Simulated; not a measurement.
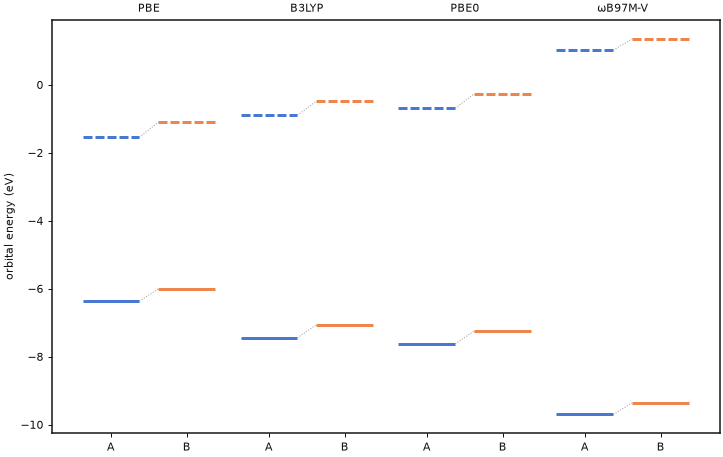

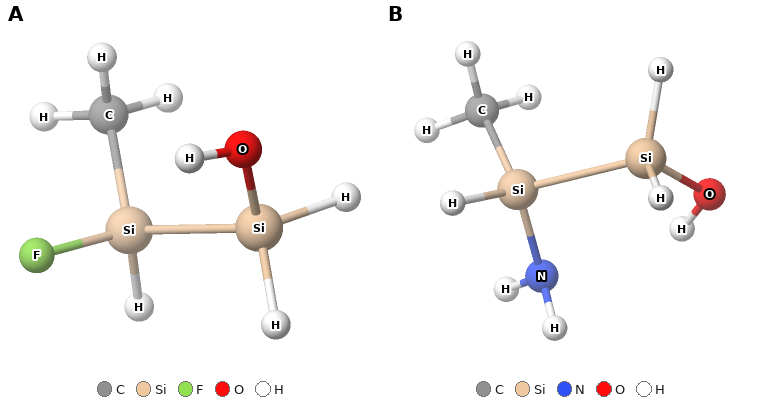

One change: A, CH₇FOSi₂ (SMILES C[Si@H](F)[SiH2]O), becomes B, CH₉NOSi₂ (SMILES C[Si@@H](N)[SiH2]O). F on Si is replaced by NH₂. HOMO (solid) and LUMO (dashed) computed in def2-TZVPP at PBE0-D4/def2-TZVP geometries, both minima by their frequencies, gas phase. Empty levels above zero depend strongly on the basis.

> What does the change do to HOMO and LUMO?

PBE: the HOMO rises by 0.36 eV, the LUMO rises by 0.44 eV, and the separation goes from 4.82 to 4.91 eV. B3LYP: the HOMO rises by 0.38 eV, the LUMO rises by 0.42 eV, and the separation goes from 6.55 to 6.58 eV. PBE0: the HOMO rises by 0.38 eV, the LUMO rises by 0.43 eV, and the separation goes from 6.94 to 6.98 eV. ωB97M-V: the HOMO rises by 0.35 eV, the LUMO rises by 0.33 eV, and the separation goes from 10.72 to 10.71 eV.

> Do the functionals agree on the effect?

They agree on the direction for both levels; the HOMO shift lies between 0.35 and 0.38 eV and the LUMO shift between 0.33 and 0.44 eV, while the separations themselves differ by up to 5.9 eV between functionals.

Caveats: one conformer of each flexible molecule.
